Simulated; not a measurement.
# CH7FSi3: vertical energies of changing the electron count in Python

Wanted for CH7FSi3: vertical energies of changing the electron count. SMILES: F[SiH2]C1[SiH2][SiH2]1.

Program: an electronic-structure code, driven from Python. Level of theory: r2SCAN0/def2-SVPD. These are calculated values, not measurements.

### 1 Starting point

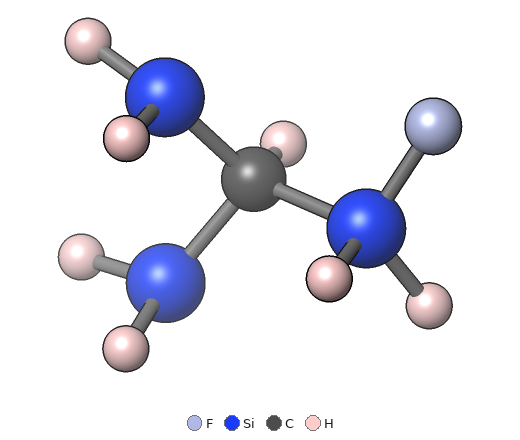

The starting structure, viewed from a chosen angle; fluorine light blue, silicon blue, carbon dark grey, hydrogen pink.

ch7fsi3.xyz, read by the script:

```xyz
12

F    -2.52480   -0.40140    1.15980
Si   -1.34330    0.63740    0.91510
C    -0.36010   -0.07020   -0.52930
Si    0.47380   -1.60920   -0.08390
Si    1.06750    0.93480   -0.90760
H    -1.86730    1.98710    0.53090
H    -0.52030    0.74880    2.16750
H    -0.97340   -0.14310   -1.35570
H     1.27750   -1.61590    1.16180
H     1.04220   -2.33890   -1.18550
H     1.97270    1.24680    0.25730
H     1.83240    0.56860   -2.09640
```

### 2 The script

File ip_ch7fsi3.py:

```python
# -*- coding: utf-8 -*-
'''Vertical ionisation energy and electron affinity of CH7FSi3.'''

import dft as az


def energy_of(molecule, charge=0, unpaired=0):
    calc = (
        molecule.calculation()
        .basis(gaussian='def2-SVPD')
        .functional('r2scan0')
    )
    if charge:
        calc = calc.charge(charge)
    if unpaired:
        calc = calc.spin('collinear', total=unpaired)
    return calc.run(threads=1, backend='cpu').report['free_energy_ev']

system = az.Crystal.molecule_from_extxyz('ch7fsi3.xyz')

# total-energy differences at one geometry
parent = energy_of(system, 0, 0)
cation = energy_of(system, 1, 1)
print(f'E(N)   = {parent:.5f} eV')
print(f'E(N-1) = {cation:.5f} eV  (1 unpaired)')
print(f'vertical ionisation energy {cation - parent:.3f} eV')
anion = energy_of(system, -1, 1)
print(f'E(N+1) = {anion:.5f} eV  (1 unpaired)')
print(f'vertical electron affinity {parent - anion:.3f} eV' + ('' if anion < parent else ' (unbound in this basis)'))
print(f'fundamental gap IP - EA = {cation + anion - 2 * parent:.3f} eV')
```

### 3 The calls as engine input

The package turns the script's settings into the engine's input (first run):

```yaml
crystal:
  periodic: [false, false, false]
  atoms:
    - { symbol: F, position_ang: [-2.5248, -0.4014, 1.1598] }
    - { symbol: Si, position_ang: [-1.3433, 0.6374, 0.9151] }
    - { symbol: C, position_ang: [-0.3601, -0.0702, -0.5293] }
    - { symbol: Si, position_ang: [0.4738, -1.6092, -0.0839] }
    - { symbol: Si, position_ang: [1.0675, 0.9348, -0.9076] }
    - { symbol: H, position_ang: [-1.8673, 1.9871, 0.5309] }
    - { symbol: H, position_ang: [-0.5203, 0.7488, 2.1675] }
    - { symbol: H, position_ang: [-0.9734, -0.1431, -1.3557] }
    - { symbol: H, position_ang: [1.2775, -1.6159, 1.1618] }
    - { symbol: H, position_ang: [1.0422, -2.3389, -1.1855] }
    - { symbol: H, position_ang: [1.9727, 1.2468, 0.2573] }
    - { symbol: H, position_ang: [1.8324, 0.5686, -2.0964] }
basis:
  gaussian:
    orbitals: def2-SVPD
hamiltonian:
  xc: r2scan0
```

### 4 The run

Launch:

```sh
$ python ip_ch7fsi3.py
```

What it wrote:

```text
E(N)   = -27485.19851 eV
E(N-1) = -27478.01515 eV  (1 unpaired)
vertical ionisation energy 7.183 eV
E(N+1) = -27485.94187 eV  (1 unpaired)
vertical electron affinity 0.743 eV
fundamental gap IP - EA = 6.440 eV
```

It took 1.8 min on 1 thread of Arm Neoverse V2, shared host; peak memory 0.74 GiB.

### 5 Inputs of later runs

The engine's inputs for the other runs:

Run 2, against run 1:

```diff
@@ -20,0 +21,4 @@
+magnetization:
+  spin_polarized: true
+  initial_magnetization: 1.0
+total_charge: 1.0
```

Run 3, against run 1:

```diff
@@ -20,0 +21,4 @@
+magnetization:
+  spin_polarized: true
+  initial_magnetization: 1.0
+total_charge: -1.0
```

### 6 The engine's runs

One row for each of the 3 runs:

```tsv
run	system	unpaired or total moment	energy (eV)	<S²>	SCF cycles	CPU time (s)
1	CH7FSi3	not set	-27485.1985	0.00	16	18
2	CH7FSi3, charge +1	1	-27478.0152	0.77	20	41
3	CH7FSi3, charge -1	1	-27485.9419	0.78	20	49
```

Totals carry meaning only in balanced differences at one level of theory.

### 7 What came out

```
                  quantity     value
vertical ionisation energy  7.183 eV
vertical electron affinity  0.743 eV
             runs compared         3
```

What this shows: The ionisation energy is a difference of two total energies at the neutral geometry. The anion lies below the neutral molecule at this geometry. Removing an electron costs 7.18 eV and adding one releases 0.74 eV. Total energies depend on the basis set; only differences at equal settings carry meaning. The geometry is a force-field or estimated start, not a minimum of this method, and the basis set is short of its limit. All parts are taken at fixed geometry, without zero-point energy.
